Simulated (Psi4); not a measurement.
Interaction calculation of GeSOF$_{4}$ (part 1 of 2)

System: GeSOF$_{4}$.
Method: SAPT0/def2-SVPD, RHF (Psi4 1.11).

The geometry comes from this level: GFN2-xTB.

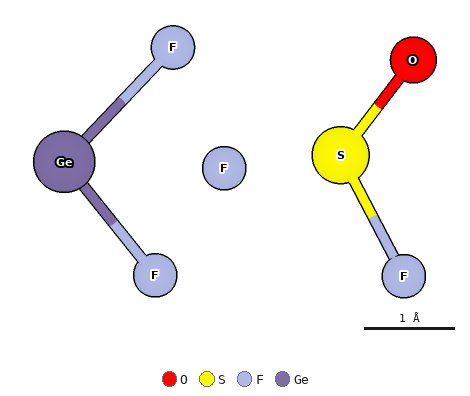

Figure 1. The structure as given in the input (ball-and-stick view, seen at a tilt). Sticks mark near contacts. Bond lengths as drawn: F–Ge 1.85 to 1.90 Å, F–S 1.66 Å and O–S 1.40 Å.

Input (job.inp):
```
memory 1600 MB

molecule {
  0 1
  O      1.881100    -1.071610     0.036720
  S      0.572660    -0.701200     0.383560
  F      0.529340     1.133720     0.272930
  F      0.590810    -0.543820     2.037330
  --
  0 1
  F     -1.967490     0.106330     0.155550
  Ge    -1.299420     1.275760    -1.106530
  F     -0.307020    -0.199190    -1.779550
  units angstrom
  symmetry c1
  no_reorient
  no_com
}

set {
  basis       def2-SVPD
  scf_type    df
  freeze_core true
}

result = energy('sapt0')
print_variables()
```

Hardware: 1 thread of Intel Xeon @ 2.50GHz (Skylake/Cascade Lake), 176 GiB of memory available, shared host.

Run as:
```bash
psi4 job.inp job.out -n 1
```

Log:
```
Psi4 1.11 release

   => Loading Basis Set <=

    Name: DEF2-SVPD
    Role: ORBITAL
    Keyword: BASIS

   => Loading Basis Set <=

    Name: DEF2-SVPD
    Role: ORBITAL
    Keyword: BASIS

  //>>>>>>>>>>>>>>>>>>>>>>>>>>>>>>>>>>>//
  //              Dimer HF             //
  //<<<<<<<<<<<<<<<<<<<<<<<<<<<<<<<<<<<//

   => Loading Basis Set <=

    Name: DEF2-SVPD
    Role: ORBITAL
    Keyword: BASIS

         ---------------------------------------------------------
                                   SCF
                              RHF Reference
                        1 Threads,   1525 MiB Core
         ---------------------------------------------------------

  ==> Geometry <==

    Molecular point group: c1
    Full point group: C1

    Geometry (in Angstrom), charge = 0, multiplicity = 1:

       Center              X                  Y                   Z               Mass
    ------------   -----------------  -----------------  -----------------  -----------------
         O            1.881100000000    -1.071610000000     0.036720000000    15.994914619570
         S            0.572660000000    -0.701200000000     0.383560000000    31.972071174400
         F            0.529340000000     1.133720000000     0.272930000000    18.998403162730
         F            0.590810000000    -0.543820000000     2.037330000000    18.998403162730
         F           -1.967490000000     0.106330000000     0.155550000000    18.998403162730
         GE          -1.299420000000     1.275760000000    -1.106530000000    73.921177761000
         F           -0.307020000000    -0.199190000000    -1.779550000000    18.998403162730

  Running in c1 symmetry.

  Rotational constants: A =      0.09685  B =      0.02877  C =      0.02628 [cm^-1]
  Rotational constants: A =   2903.37427  B =    862.50300  C =    787.88525 [MHz]
  Nuclear repulsion =  725.947872961654980

  Charge       = 0
  Multiplicity = 1
  Electrons    = 92
  Nalpha       = 46
  Nbeta        = 46

  ==> Algorithm <==

  SCF Algorithm Type is DF.
  DIIS enabled.
  MOM disabled.
  Fractional occupation disabled.
  Guess Type is SAD.
  Energy threshold   = 1.00e-08
  Density threshold  = 1.00e-08
  Integral threshold = 1.00e-12

  ==> Primary Basis <==

  Basis Set: DEF2-SVPD
    Blend: DEF2-SVPD
    Number of shells: 70
    Number of basis functions: 180
    Number of Cartesian functions: 196
    Spherical Harmonics?: true
    Max angular momentum: 2

   => Loading Basis Set <=

    Name: (DEF2-SVPD AUX)
    Role: JKFIT
    Keyword: DF_BASIS_SCF

  ==> Integral Setup <==

  DFHelper Memory: AOs need 0.194 GiB; user supplied 1.118 GiB.
  SCF_SUBTYPE=INCORE selected. In-core MEM_DF algorithm will be used.
  Using in-core AOs.

  ==> MemDFJK: Density-Fitted J/K Matrices <==

    J tasked:                   Yes
    K tasked:                   Yes
    wK tasked:                   No
    Memory [MiB]:              1144
    Algorithm:                 Core
    Schwarz Cutoff:           1E-12
    Mask sparsity (%):       3.8642
    Fitting Condition:        1E-10

   => Auxiliary Basis Set <=

  Basis Set: (DEF2-SVPD AUX)
    Blend: DEF2-UNIVERSAL-JKFIT
    Number of shells: 223
    Number of basis functions: 779
    Number of Cartesian functions: 991
    Spherical Harmonics?: true
    Max angular momentum: 5

  Minimum eigenvalue in the overlap matrix is 7.7322965980E-04.
  Reciprocal condition number of the overlap matrix is 9.3238123139E-05.
    Using symmetric orthogonalization.

  ==> Pre-Iterations <==

  SCF Guess: Superposition of Atomic Densities via on-the-fly atomic UHF (no occupation information).

   -------------------------
    Irrep   Nso     Nmo
   -------------------------
     A        180     180
   -------------------------
    Total     180     180
   -------------------------

  ==> Iterations <==

                           Total Energy        Delta E     RMS |[F,P]|

   @DF-RHF iter SAD: -2939.28552294653582   -2.93929e+03   0.00000e+00
   @DF-RHF iter   1: -2943.79134933174510   -4.50583e+00   1.16446e-02 ADIIS/DIIS
   @DF-RHF iter   2: -2944.38607583727980   -5.94727e-01   8.10344e-03 ADIIS/DIIS
   @DF-RHF iter   3: -2944.74130650979214   -3.55231e-01   4.90510e-04 ADIIS/DIIS
   @DF-RHF iter   4: -2944.74411406691161   -2.80756e-03   2.55646e-04 ADIIS/DIIS
   @DF-RHF iter   5: -2944.74500909080871   -8.95024e-04   4.36024e-05 DIIS
   @DF-RHF iter   6: -2944.74506178682077   -5.26960e-05   1.63866e-05 DIIS
   @DF-RHF iter   7: -2944.74507148416569   -9.69734e-06   7.84691e-06 DIIS
   @DF-RHF iter   8: -2944.74507371904474   -2.23488e-06   2.67649e-06 DIIS
   @DF-RHF iter   9: -2944.74507416867527   -4.49631e-07   7.66439e-07 DIIS
   @DF-RHF iter  10: -2944.74507420874761   -4.00723e-08   3.04474e-07 DIIS
   @DF-RHF iter  11: -2944.74507421209182   -3.34421e-09   1.37968e-07 DIIS
   @DF-RHF iter  12: -2944.74507421303497   -9.43146e-10   4.43645e-08 DIIS
   @DF-RHF iter  13: -2944.74507421314775   -1.12777e-10   1.10400e-08 DIIS
   @DF-RHF iter  14: -2944.74507421315093   -3.18323e-12   4.62588e-09 DIIS
  Energy and wave function converged.

  ==> Post-Iterations <==

    Orbital Energies [Eh]
    ---------------------

    Doubly Occupied:

       1A   -405.305428     2A    -92.245204     3A    -52.226382
       4A    -46.327112     5A    -46.326329     6A    -46.325473
       7A    -26.348700     8A    -26.339611     9A    -26.272163
      10A    -26.271134    11A    -20.651631    12A     -9.246680
      13A     -7.282625    14A     -6.932379    15A     -6.931416
      16A     -6.928608    17A     -5.258780    18A     -5.256129
      19A     -5.252707    20A     -1.735418    21A     -1.734365
      22A     -1.731597    23A     -1.728115    24A     -1.724816
      25A     -1.637009    26A     -1.581108    27A     -1.523884
      28A     -1.503214    29A     -1.486665    30A     -0.971254
      31A     -0.789211    32A     -0.782816    33A     -0.760208
      34A     -0.746074    35A     -0.707489    36A     -0.693298
      37A     -0.672348    38A     -0.661678    39A     -0.654350
      40A     -0.629972    41A     -0.626760    42A     -0.615129
      43A     -0.605565    44A     -0.588429    45A     -0.518994
      46A     -0.457012

    Virtual:

      47A      0.019131    48A      0.038263    49A      0.056926
      50A      0.078157    51A      0.088999    52A      0.103231
      53A      0.109854    54A      0.117507    55A      0.145022
      56A      0.177428    57A      0.184056    58A      0.188808
      59A      0.203718    60A      0.206275    61A      0.219364
      62A      0.221263    63A      0.228735    64A      0.235691
      65A      0.247686    66A      0.258372    67A      0.278956
      68A      0.293771    69A      0.307992    70A      0.316948
      71A      0.330497    72A      0.340462    73A      0.345880
      74A      0.357090    75A      0.372420    76A      0.386541
      77A      0.405815    78A      0.424757    79A      0.427712
      80A      0.441767    81A      0.461169    82A      0.497683
      83A      0.504151    84A      0.510815    85A      0.541755
      86A      0.546546    87A      0.574940    88A      0.587275
      89A      0.615468    90A      0.632114    91A      0.646895
      92A      0.663616    93A      0.664748    94A      0.679414
      95A      0.687707    96A      0.697862    97A      0.712173
      98A      0.730818    99A      0.752965   100A      0.789664
     101A      0.805823   102A      0.810083   103A      0.811189
     104A      0.827356   105A      0.854078   106A      0.881940
     107A      0.899574   108A      0.910606   109A      0.946034
     110A      0.952599   111A      0.973677   112A      0.980704
     113A      0.990561   114A      1.009667   115A      1.031749
     116A      1.055757   117A      1.083923   118A      1.097164
     119A      1.118629   120A      1.143597   121A      1.161533
     122A      1.188277   123A      1.205252   124A      1.205495
     125A      1.216505   126A      1.275774   127A      1.353335
     128A      1.392179   129A      1.397060   130A      1.447292
     131A      1.676236   132A      1.697328   133A      1.742179
     134A      1.805822   135A      1.817829   136A      1.842741
     137A      1.895947   138A      1.932868   139A      1.939029
     140A      2.007301   141A      2.065547   142A      2.099457
     143A      2.149724   144A      2.187514   145A      2.208163
     146A      2.215545   147A      2.274595   148A      2.333977
     149A      2.503405   150A      2.678134   151A      2.830472
     152A      2.835979   153A      2.933633   154A      3.012497
     155A      3.031115   156A      3.140526   157A      3.152394
     158A      3.244202   159A      3.246676   160A      3.692846
     161A      3.703796   162A      3.711606   163A      3.741265
     164A      3.753709   165A      3.766562   166A      3.769529
     167A      3.773391   168A      3.789560   169A      3.791311
     170A      3.805912   171A      3.812342   172A      3.816318
     173A      3.837126   174A      3.847383   175A      3.859625
     176A      3.868997   177A      3.882146   178A      3.896416
     179A      3.907248   180A      3.970311

    Final Occupation by Irrep:
              A
    DOCC [    46 ]
    NA   [    46 ]
    NB   [    46 ]

  @DF-RHF Final Energy: -2944.74507421315093

   => Energetics <=

    Nuclear Repulsion Energy =            725.9478729616549799
    One-Electron Energy =               -5550.1953571089852630
    Two-Electron Energy =                1879.5024099341792407
    Total Energy =                      -2944.7450742131513834

Computation Completed

Properties will be evaluated at   0.000000,   0.000000,   0.000000 [a0]

Properties computed using the SCF density matrix

 Multipole Moments:

 ------------------------------------------------------------------------------------
     Multipole            Electronic (a.u.)      Nuclear  (a.u.)        Total (a.u.)
 ------------------------------------------------------------------------------------

 L = 1.  Multiply by 2.5417464519 to convert [e a0] to [Debye]
 Dipole X            :         51.7330713          -52.4575122           -0.7244409
 Dipole Y            :        -47.4994571           48.1985987            0.6991416
 Dipole Z            :         42.4907024          -43.0893461           -0.5986438
 Magnitude           :                                                    1.1713189

 ------------------------------------------------------------------------------------

	total time  =          6 seconds =       0.10 minutes

  //>>>>>>>>>>>>>>>>>>>>>>>>>>>>>>>>>>>//
  //            Monomer A HF           //
  //<<<<<<<<<<<<<<<<<<<<<<<<<<<<<<<<<<<//

  ==> Geometry <==

    Molecular point group: c1
    Full point group: C1

    Geometry (in Angstrom), charge = 0, multiplicity = 1:

       Center              X                  Y                   Z               Mass
    ------------   -----------------  -----------------  -----------------  -----------------
         O            1.881100000000    -1.071610000000     0.036720000000    15.994914619570
         S            0.572660000000    -0.701200000000     0.383560000000    31.972071174400
         F            0.529340000000     1.133720000000     0.272930000000    18.998403162730
         F            0.590810000000    -0.543820000000     2.037330000000    18.998403162730
      Gh(F)          -1.967490000000     0.106330000000     0.155550000000    18.998403162730
      Gh(GE)         -1.299420000000     1.275760000000    -1.106530000000    73.921177761000
      Gh(F)          -0.307020000000    -0.199190000000    -1.779550000000    18.998403162730

  Running in c1 symmetry.

  Rotational constants: A =      0.09685  B =      0.02877  C =      0.02628 [cm^-1]
  Rotational constants: A =   2903.37427  B =    862.50300  C =    787.88525 [MHz]
  Nuclear repulsion =  183.468452673024643

  Charge       = 0
  Multiplicity = 1
  Electrons    = 42
  Nalpha       = 21
  Nbeta        = 21

  ==> Iterations <==

                           Total Energy        Delta E     RMS |[F,P]|

   @DF-RHF iter SAD:  -670.26564678174100   -6.70266e+02   0.00000e+00
   @DF-RHF iter   1:  -670.67414996967216   -4.08503e-01   3.51112e-03 ADIIS/DIIS
   @DF-RHF iter   2:  -670.75441332094533   -8.02634e-02   2.72479e-03 ADIIS/DIIS
   @DF-RHF iter   3:  -670.83953117534713   -8.51179e-02   2.45283e-04 ADIIS/DIIS
   @DF-RHF iter   4:  -670.84061814378106   -1.08697e-03   1.00680e-04 ADIIS/DIIS
   @DF-RHF iter   5:  -670.84084640808260   -2.28264e-04   4.54419e-05 DIIS
   @DF-RHF iter   6:  -670.84089824145622   -5.18334e-05   1.47982e-05 DIIS
   @DF-RHF iter   7:  -670.84091404863477   -1.58072e-05   6.04296e-06 DIIS
   @DF-RHF iter   8:  -670.84091523785116   -1.18922e-06   2.19002e-06 DIIS
   @DF-RHF iter   9:  -670.84091545197884   -2.14128e-07   7.64652e-07 DIIS
   @DF-RHF iter  10:  -670.84091549264906   -4.06702e-08   2.65286e-07 DIIS
   @DF-RHF iter  11:  -670.84091549840480   -5.75574e-09   6.25745e-08 DIIS
   @DF-RHF iter  12:  -670.84091549869424   -2.89447e-10   1.43568e-08 DIIS
   @DF-RHF iter  13:  -670.84091549870686   -1.26192e-11   5.61136e-09 DIIS
  Energy and wave function converged.

  ==> Post-Iterations <==

    Final Occupation by Irrep:
              A
    DOCC [    21 ]
    NA   [    21 ]
    NB   [    21 ]

  @DF-RHF Final Energy:  -670.84091549870686

   => Energetics <=

    Nuclear Repulsion Energy =            183.4684526730246432
    One-Electron Energy =               -1293.8156624847265448
    Two-Electron Energy =                 439.5062943129951236
    Total Energy =                       -670.8409154987068632

Computation Completed

Properties will be evaluated at   0.000000,   0.000000,   0.000000 [a0]

Properties computed using the SCF density matrix

 Multipole Moments:

 ------------------------------------------------------------------------------------
     Multipole            Electronic (a.u.)      Nuclear  (a.u.)        Total (a.u.)
 ------------------------------------------------------------------------------------

 L = 1.  Multiply by 2.5417464519 to convert [e a0] to [Debye]
 Dipole X            :        -65.4920177           64.8038300           -0.6881877
 Dipole Y            :         26.4360474          -27.3688657           -0.9328182
 Dipole Z            :        -51.7837217           51.4441277           -0.3395940
 Magnitude           :                                                    1.2079223

 ------------------------------------------------------------------------------------

	total time  =          4 seconds =       0.07 minutes

  //>>>>>>>>>>>>>>>>>>>>>>>>>>>>>>>>>>>//
  //            Monomer B HF           //
  //<<<<<<<<<<<<<<<<<<<<<<<<<<<<<<<<<<<//

  ==> Geometry <==

    Molecular point group: c1
    Full point group: C1

    Geometry (in Angstrom), charge = 0, multiplicity = 1:
```

Timing: the Psi4 run behind this (7 atoms in its input) needed 26 s of wall time on one thread of Intel Xeon Platinum 8259CL (Skylake/Cascade Lake). The machine was shared, so the time is rough.
